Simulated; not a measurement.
# Ir/BeO/Ir: current against voltage, part 4 of 5

What current flows through Ir/BeO/Ir, and is the curve linear and symmetric? Both electrodes are Ir fcc(111); the barrier is BeO wurtzite(0001) (whole bilayers). In the first transport cell, after relaxation, the nearest pair of electrode and barrier is Ir–O at 2.16 Å, along the normal, at the lower face and Ir–Be at 2.50 Å, along the normal, at the upper one. All share a net of side 2.737 Å, which strains the lower electrode by +0.0 % and the barrier by +1.0 %, against typed lattice constants near PBE's. The first steps treat the bulk electrodes alone.

PBE DFT, plane waves, PAW files (the session's first sound run).

So far. Step 3 (Relaxation): The largest force component on a free atom ends at 0.0055 eV/Å. The work functions of the outer faces are 5.53 and 5.49 eV. Step 4 (Current against voltage): All 5 points reached self-consistency. On every other mesh point the currents change by up to 27 %. The leads' potential repeats within 37 meV.

### 5. The open system: T(E)

This step: PBE DFT, plane waves, PAW files; ballistic transmission by layer matching between semi-infinite leads.

System of this step: Ir/BeO/Ir. The cell holds 28 atoms: 16 Ir, 6 O and 6 Be. Cell: a = 2.737 Å, b = 2.737 Å, c = 61.355 Å, α = 90.0°, β = 90.0°, γ = 120.0°. Regions: left electrode, 8 atoms (8 Ir); barrier, 12 atoms (6 O and 6 Be); right electrode, 8 atoms (8 Ir). Vacuum lies along c.

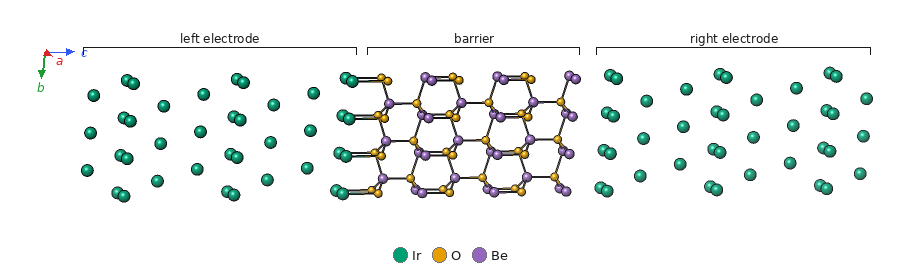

The cell of this step (iridium teal, oxygen orange, beryllium purple). Bonds to atoms that aren't drawn are left out. 1×3×1 cells are drawn. Some periodic images of atoms are drawn too.

The relaxed core is set between ideal electrode layers (this cell holds 12 atomic planes between the electrodes; where that differs from the relaxed slab, whole periods were copied in or cut out without a new relaxation), which the solver continues as semi-infinite leads. A wide energy window on a coarse mesh (18×18) shows where the Fermi level lies against the barrier's bands; the projected density of states shows how far the metals' states reach in.

input.yaml

```yaml
crystal:
  lattice:
    - [2.737, 0.0, 0.0]
    - [-1.3685, 2.3703115302, 0.0]
    - [0.0, 0.0, 61.3549311821]
  atoms:
    - { symbol: Ir, position: [0.66666667, 0.33333333, 0.1140902592] }
    - { symbol: Ir, position: [0.0, 0.0, 0.1505363199] }
    - { symbol: Ir, position: [0.33333333, 0.66666667, 0.1869823806] }
    - { symbol: Ir, position: [0.66666667, 0.33333333, 0.2234284413] }
    - { symbol: Ir, position: [0.0, 0.0, 0.259874502] }
    - { symbol: Ir, position: [0.33333333, 0.66666667, 0.2963205627] }
    - { symbol: Ir, position: [0.66666667, 0.33333333, 0.3327666235] }
    - { symbol: Ir, position: [0.0, 0.0, 0.3682094712] }
    - { symbol: O, position: [0.0, 0.0, 0.4034581796] }
    - { symbol: Be, position: [0.33333333, 0.66666667, 0.4112114609] }
    - { symbol: O, position: [0.33333333, 0.66666667, 0.438660081] }
    - { symbol: Be, position: [0.0, 0.0, 0.4471513698] }
    - { symbol: O, position: [0.0, 0.0, 0.4744309956] }
    - { symbol: Be, position: [0.33333333, 0.66666667, 0.4829100796] }
    - { symbol: O, position: [0.33333333, 0.66666667, 0.5102652944] }
    - { symbol: Be, position: [0.0, 0.0, 0.5187565832] }
    - { symbol: O, position: [0.0, 0.0, 0.546036209] }
    - { symbol: Be, position: [0.33333333, 0.66666667, 0.5545152929] }
    - { symbol: O, position: [0.33333333, 0.66666667, 0.5818705077] }
    - { symbol: Be, position: [0.0, 0.0, 0.5903193761] }
    - { symbol: Ir, position: [0.0, 0.0, 0.6310914273] }
    - { symbol: Ir, position: [0.33333333, 0.66666667, 0.6672333765] }
    - { symbol: Ir, position: [0.66666667, 0.33333333, 0.7036794373] }
    - { symbol: Ir, position: [0.0, 0.0, 0.740125498] }
    - { symbol: Ir, position: [0.33333333, 0.66666667, 0.7765715587] }
    - { symbol: Ir, position: [0.66666667, 0.33333333, 0.8130176194] }
    - { symbol: Ir, position: [0.0, 0.0, 0.8494636801] }
    - { symbol: Ir, position: [0.33333333, 0.66666667, 0.8859097408] }
kpoints:
  mp_grid: { grid: [12, 12, 1] }
scf:
  occupations: { method: fermi_dirac, width: 0.1 }
  max_iter: 150
hamiltonian:
  xc: pbe
output:
  transmission:
    kmesh: [18, 18]
    e_range: [-3, 3]
    de: 0.1
    leads: [[3, 4], [24, 25]]
  dos: { projected: true, e_range: [-6, 5], de: 0.05 }
  write_potential: true
  write_density: true
  volumetric_format: npy
```

The run is started by

```sh
dft run input.yaml --threads 4 --pin off --max-ram 16384MiB --backend cpu --events-out ev --progress --plain --runs-dir out
```

Numbers of over 12 decimals in the logs are rounded to 6 here.

The log of the run:

```text
[...]
Crystal: 28 atoms, lattice volume = 398.043 Å³
Basis set: ecut = 420 eV, 7819 PW (Γ)
Bands: 192, of which v1, the nominal top of the filled ones, is band 160 counted from 1 (159 counted from 0)
Symmetry: 6 space group operations
[...]
k-points: 19 of 144 (time reversal used)
[...]
SCF iter   1: F=—  HF=-194942.404692 eV  |F-HF|=—  |Δ(HF+E_count)|=         —  Δρ=4.30e-2  dr2=1.70e3  ethr=1.77e-3  ⟨swp⟩=7.1  Hψ=15297  notcnv=0  defer=108
[...]
SCF iter  10: F=-194940.436232 eV  HF=-194940.436232 eV  |F-HF|=1.78e-8  |Δ(HF+E_count)|=   1.69e-8  Δρ=1.82e-6  dr2=3.06e-8  ethr=3.13e-11  ⟨swp⟩=12.7  Hψ=12255  notcnv=0
SCF 1 converged in 10 iterations: F = -194940.436232 eV  dr2 = 3.06e-8
[...]
transmission: 224 of 2220 steps passed
transmission: 444 of 2220 steps passed
[...]
transmission: 2220 of 2220 steps passed
[...]
SCF converged after 10 iterations
Free energy (F): -194940.436232 eV
[...]
Internal energy: -194939.926234 eV  (E = F + TS)
E sigma→0 (E₀):  -194940.181233 eV
Entropy (-TS):   -0.509997 eV (-18.214 meV/atom)
Fermi energy:    15.253044 eV
[...]
--- Band table (eV; the first three rows and the last of 19) ---
  k-point 0: bands = [... 156 lower, 14.0692, 14.0692, 14.1076, 14.1076, 14.1854, 14.1854, 14.3468, 14.3468, ... 28 higher]
  k-point 1: bands = [... 156 lower, 13.9471, 13.9921, 14.0153, 14.1420, 14.2066, 14.2173, 14.2758, 14.2900, ... 28 higher]
  k-point 2: bands = [... 156 lower, 13.5247, 13.7339, 13.8306, 13.8951, 13.8969, 14.2026, 14.2139, 14.2805, ... 28 higher]
  k-point 18: bands = [... 156 lower, 15.4995, 15.5078, 15.5248, 15.5252, 15.5957, 15.7730, 15.7871, 15.7901, ... 28 higher]
--- Transmission ---
  basis      : 55 plane waves across, 60 finite elements along
  points     : 37, standing for a mesh of 18 x 18
  energies   : 61 from -3.000000 to 3.000000 eV about the Fermi level, 0.100000 eV apart; the leads are filled to 0.000000 eV, and channels, transmission and decay are at 0.000000 eV
  crystal 0  : Ir1, at the sites [3, 4], period 2.2361 Å, over 15.65 Å; its Hamiltonian steps by up to 9.9 meV
    offset         : up to 0.0000 Å between an atom of the period and one for which it stands
    channels       : 1.524691e0 a spin
    conductance    : none, the energies end too early or step too widely for 300 K: set another output.transmission.e_range or a lower de, or, where they end at an eighth of basis.ecutwfc, a higher one
    slowest decay  : 0.0272 /Å at (0.3889, 0.2222)
[...]
channels       : 1.524691e0 a spin
[...]
slowest decay  : 0.0544 /Å at (0.3889, 0.2222)
  junction   : crystal 0 to crystal 1, 14.13 to 45.83 Å
    transmission   : 3.479855e-7 a spin
[...]
```

It took 2.5 min on 4 threads of Arm Neoverse V1, shared host; peak memory 2.6 GiB.

This step gave:

| Property | Result |
| --- | --- |
| free energy | -194940.4362 eV |
| Fermi energy | 15.25 eV |
| level to which the leads are filled | 0 eV from the Fermi level |
| transmission at the energy nearest the Fermi level, one spin | 3.48e-7 |
| channels at the energy nearest the Fermi level, one spin | 1.525 |
| channels of the upper lead | 1.525 |
| step of the lead's Hamiltonian | 9.9 meV |
| potential step in the upper lead | 5.6 meV |

One spin. The transmission, zone mean by energy, zero at the Fermi level:

| energy (eV) | transmission, zone mean |
| --- | --- |
| -3.000 | 0.00784 |
| -2.500 | 4.0e-4 |
| -2.000 | 4.5e-5 |
| -1.500 | 9.8e-6 |
| -1.000 | 1.6e-6 |
| -0.500 | 3.3e-7 |
| 0.000 | 3.5e-7 |
| 0.500 | 3.5e-7 |
| 1.000 | 4.7e-7 |
| 1.500 | 3.4e-7 |
| 2.000 | 3.2e-7 |
| 2.500 | 3.1e-7 |
| 3.000 | 6.0e-7 |

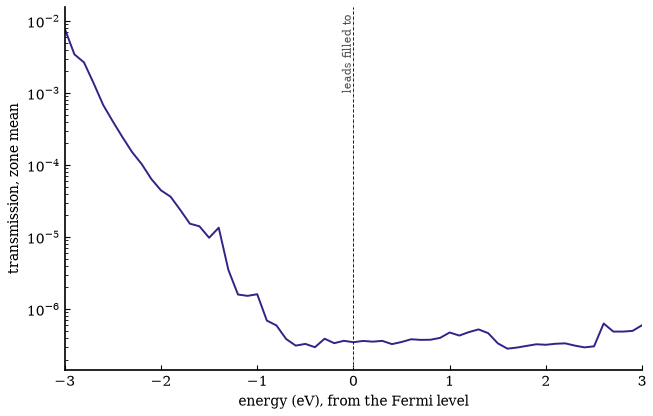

Transmission, zone mean against energy.

One spin. The open channels, zone mean by energy, zero at the Fermi level:

| energy (eV) | lower lead | upper lead |
| --- | --- | --- |
| -3.000 | 1.62 | 1.62 |
| -2.500 | 1.49 | 1.49 |
| -2.000 | 1.62 | 1.62 |
| -1.500 | 1.64 | 1.72 |
| -1.000 | 1.5 | 1.5 |
| -0.500 | 1.65 | 1.69 |
| 0.000 | 1.52 | 1.52 |
| 0.500 | 1.99 | 1.91 |
| 1.000 | 1.34 | 1.44 |
| 1.500 | 0.676 | 0.676 |
| 2.000 | 0.759 | 0.759 |
| 2.500 | 0.778 | 0.778 |
| 3.000 | 0.833 | 0.833 |

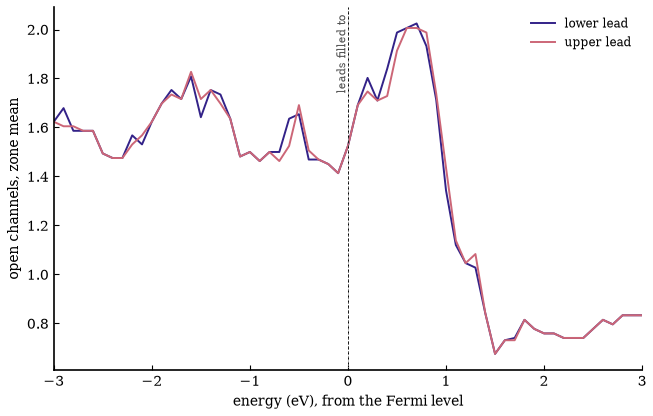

Open channels, zone mean against energy.

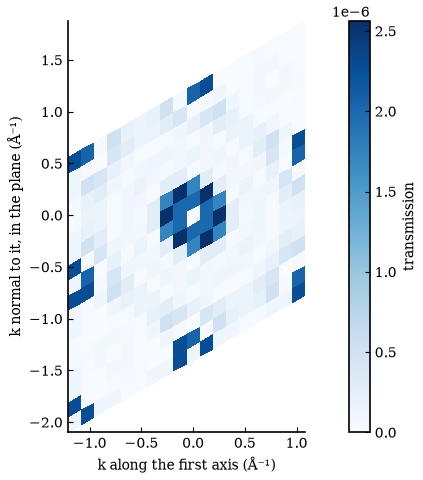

Transmission over k1 and k2. At 0.0000 eV from the Fermi level.

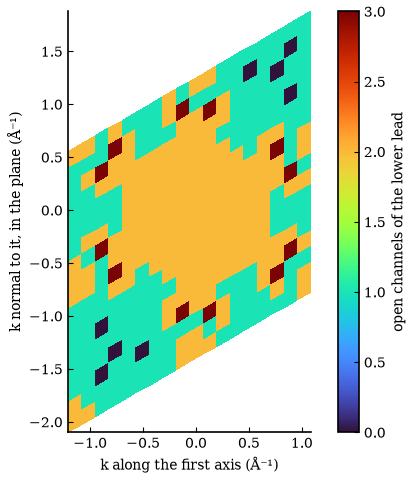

Open channels of the lower lead over k1 and k2. At 0.0000 eV from the Fermi level.

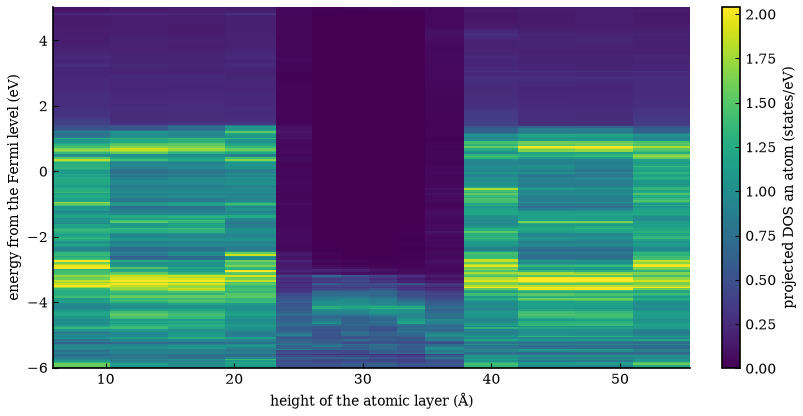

Projected DOS an atom over height of the atomic layer and energy from the Fermi level. Layers: Ir Ir Ir Ir Ir Ir Ir Ir O Be O Be O Be O Be O Be O Be Ir Ir Ir Ir Ir Ir Ir Ir; projections on atoms miss part of the total, and the computed bands can run out at the top of the range; a column is the mean of 2 neighbouring layers, the last of those left over.

At the Fermi level the transmission is 3.5e-7, as a zone mean for one spin on this coarse mesh. At the Fermi level the layers of this cell's barrier hold from 5.9e-6 to 0.058 states an eV and atom. In the worse lead the potential repeats within 9.9 meV, which the program lets pass.

(Part 4 of 5 ends here.)

[Logs are printed without paths, hosts, clocks, repeated set-up lines and the standing remarks that a program may print on its own settings, such as how far it seeks lower states.]

[Hosts, paths, dates, database ids (printed as entryN), source tags and the programs' standing remarks are cut or masked in the printed files.]
